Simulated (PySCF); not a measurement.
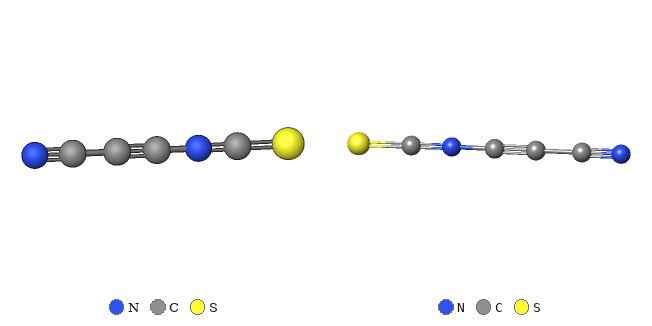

Both panels show the same species.

The geometry was computed by an optimisation with PBE0-D3(BJ)/def2-SVP. No frequency run is at hand to confirm it as a minimum.

Count the atoms of each element.

C4N2S, 7 atoms: 4 carbon, 2 nitrogen and 1 sulfur.

Describe its rings.

It has no ring.

What is the point group of this geometry?

C∞v.

How many atoms are distinct by symmetry?

7: 1 N, 1 C, 1 C, 1 C, 1 N, 1 C, 1 S.

Name some functional groups or characteristic bonds that it holds.

Among them: nitrile, alkyne.

Run time: the PBE0-D3(BJ)/def2-SVP geometry optimisation behind this (7 atoms in its input) needed 58 s on one thread (processor not recorded).
